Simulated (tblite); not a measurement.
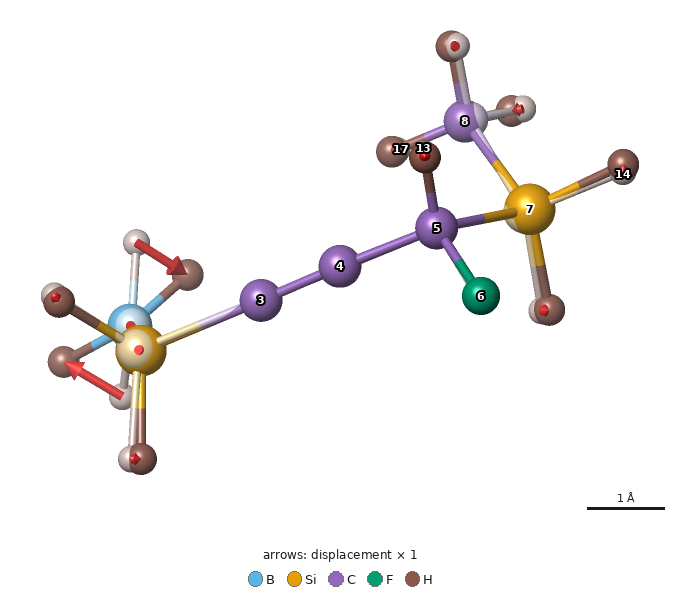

A relaxation of C4H10BFSi2. The starting structure is drawn faded, the final one solid; red arrows show the displacements, at their true length. The two geometries are superimposed by the best rigid fit.

The picture is a ball-and-stick view, seen from a free direction.

Method: GFN2-xTB geometry optimisation, gas phase (tblite 0.8.0). 

### Which element moves most?

Hydrogen: up to 0.90 Å, against 0.09 Å for silicon.

### Describe the change and its energy.

After 129 geometry steps the energy has fallen by 0.237 eV. The atom that moves furthest after the best rigid fit is an H atom (0.90 Å). By element the largest moves are H 0.90 Å, Si 0.09 Å, B 0.09 Å, C 0.07 Å, F 0.05 Å. Near-neighbour distances that change, for instance: C–Si 1.858 → 1.936 Å, C–Si 1.825 → 1.854 Å, C–H 1.115 → 1.087 Å, C–Si 1.868 → 1.895 Å. Among the angles between lasting bonds that change: C–Si–H 110.0° → 104.0°, B–Si–H 109.6° → 114.7°, C–Si–H 109.7° → 105.1°. Among other motions, groups turn about B–Si by about 50°. Cost: 0.86 s on 1 thread of Arm Neoverse V2, with other jobs on the host.
